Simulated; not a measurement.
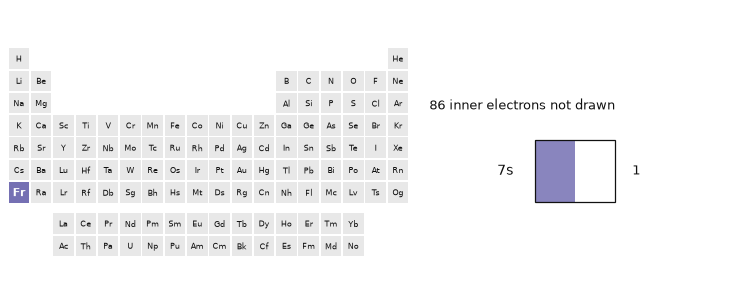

*Left, the place of francium in the periodic table; right, the outer shells as the input fills them: a box for each of the 2l + 1 orbitals, shaded by the share of the shell that is filled, with the electron count at the right.*

**Run report: Fr, atomic calculation**

Fr, configuration [Rn] 7s1. Level asked for: scalar-relativistic Kohn-Sham, LDA (Slater exchange, Perdew-Wang correlation), spin-polarised, spherical densities, point nucleus (a radial solver).

Input:
```
Z 87
configuration [Rn] 7s1
relativity scalar-relativistic
functional lda,pw
spin polarised
nucleus point
c 137.035999084
mesh_step 0.12
max_iterations 76
```

Energies in input and log are in hartree, lengths in bohr.

The run was one of a batch that the task file lists, launched with:
```bash
python <driver script> task.json out
```

The program's output:
```
7s      2   0.0000          -9.39185933
Etot -1.828956113139943e+47
Ekin -3.657912226279886e+47
Encl -1.1922465087767923e+26
Eh 1.8289561131399434e+47
Exc -3.1893671999449245e+31
err 9.71319496366617e+18
it 4
```

What the run reported:

- outcome: not converged
- total energy: −182895611313994300099853915732318624538922319872.0000 hartree
- kinetic energy: −365791222627988600199707831464637249077844639744.0000 hartree
- electron–nucleus energy: −119224650877679231312068608.0000 hartree
- Hartree energy: 182895611313994340664673123035659472433424891904.0000 hartree
- exchange–correlation energy: −31893671999449245209868984385536.0000 hartree
- SCF iterations: 4
- hardware: 1 thread of Arm Neoverse V2, 23 GiB of memory available, shared host

What went wrong:

A numerical setting was moved from its usual value: mesh step h = 0.12. The run did not meet its convergence test in 4 iterations, so its last values are not results.

Cost: the run behind this lasted 0.02 s of wall time on one thread of Arm Neoverse V2. The machine was shared with other jobs, which can slow a run.
